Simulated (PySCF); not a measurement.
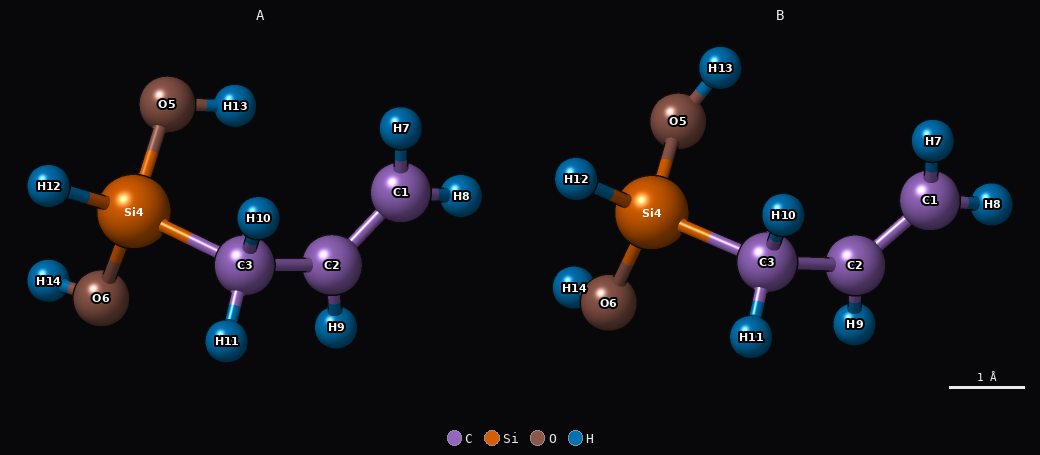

Two geometries of C3H8O2Si, drawn at one scale. One is the start of a relaxation, the other its converged end. The picture is a ball-and-stick view, seen at a tilt.

The calculation used PySCF 2.14.0, density-fitted response routines, PBE0-D3(BJ)/def2-SVP geometry optimisation, gas phase. 

Q: Which of the two is the end point?

A: Structure A is the relaxed one. The start comes from GFN2-xTB. H13 moves most after the best rigid fit: 0.73 Å. Largest moves by element: H 0.73 Å, O 0.45 Å, C 0.18 Å, Si 0.06 Å. Near-neighbour distances that change, for instance: Si4–O6 1.619 → 1.665 Å, C3–Si4 1.908 → 1.880 Å, Si4–O5 1.632 → 1.660 Å, Si4–H12 1.463 → 1.488 Å. Among the angles between lasting bonds that change: Si4–O5–H13 120.6° → 112.7°, O5–Si4–O6 106.2° → 112.8°, O5–Si4–H12 109.2° → 105.3°. Among other motions, groups turn about Si4–O5 by about 85°, Si4–O6 by about 25°. After 14 geometry steps the energy has fallen by 0.248 eV. The largest force component goes from 0.89 to 0.022 eV/Å. The run took roughly 2.4 core-minutes on a shared host.
